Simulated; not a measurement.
# B3As5: the cost of one run

Method: DFT PBE, scalar-relativistic, plane waves, PAW, unless a step names another level.

1 further run of the same task is left out (it didn't finish).

**1. The structure to begin with**

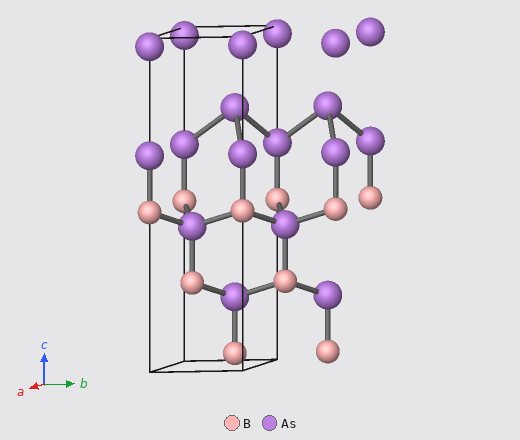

Start, viewed slightly off an axis; boron pink, arsenic purple. 1×2×1 cells are drawn. Atoms on the faces are drawn again on the opposite ones.

Structure file:

```cif
data_structure
_symmetry_space_group_name_H-M 'P3m1'
_symmetry_Int_Tables_number 156
_cell_length_a 3.4536
_cell_length_b 3.4536
_cell_length_c 12.3794
_cell_angle_alpha 90.000
_cell_angle_beta 90.000
_cell_angle_gamma 120.000
_cell_volume 127.87
loop_
_atom_site_label
_atom_site_type_symbol
_atom_site_symmetry_multiplicity
_atom_site_Wyckoff_symbol
_atom_site_fract_x
_atom_site_fract_y
_atom_site_fract_z
_atom_site_occupancy
B1 B 1 a 0.00000 0.00000 0.47900 1
B2 B 1 b 0.33333 0.66667 0.03154 1
B3 B 1 c 0.66667 0.33333 0.25539 1
As1 As 1 c 0.66667 0.33333 0.42439 1
As2 As 1 a 0.00000 0.00000 0.97517 1
As3 As 1 b 0.33333 0.66667 0.20038 1
As4 As 1 a 0.00000 0.00000 0.64860 1
As5 As 1 b 0.33333 0.66667 0.76704 1
```

It came out lowest among 37 distinct ends of the trial cells. At a tolerance of 0.05 Å it has space group P3m1 (No. 156).

**2. A stricter relaxation, on the response runs' mesh and smearing**

The input, input.yaml:

```yaml
crystal:
  lattice:
    - [3.453633455, 0.0, 0.0]
    - [-1.7268167275, 2.9909343074, 0.0]
    - [0.0, 0.0, 12.3794284113]
  atoms:
    - { symbol: B, position: [0.0, 0.0, 0.4789992645] }
    - { symbol: B, position: [0.3333333333, 0.6666666667, 0.0315428499] }
    - { symbol: B, position: [0.6666666667, 0.3333333333, 0.2553862972] }
    - { symbol: As, position: [0.6666666667, 0.3333333333, 0.4243927776] }
    - { symbol: As, position: [0.0, 0.0, 0.9751658061] }
    - { symbol: As, position: [0.3333333333, 0.6666666667, 0.2003766231] }
    - { symbol: As, position: [0.0, 0.0, 0.6485985691] }
    - { symbol: As, position: [0.3333333333, 0.6666666667, 0.7670378125] }
basis:
  ecutwfc: 420
kpoints:
  mp_grid: { grid: [12, 12, 4] }
hamiltonian:
  xc: pbe
scf:
  occupations: { method: gaussian, width: 0.1 }
output:
  forces: true
  stress: true
  eigenvalues: true
relax:
  adjacent_minimum: "off"
  f_tol: 0.001
  max_steps: 60
  cell: { stress_tol: 0.01 }
```

Run with:

```bash
$ dft run input.yaml --threads 3 --pin off --max-ram 7680MiB --backend cpu --events-out ev --progress --plain --runs-dir out
```

Q: Estimate wall time and peak memory on 3 threads of Intel Xeon 6975P-C (Granite Rapids), shared host.

About 38 s, with a peak of 0.69 GiB.
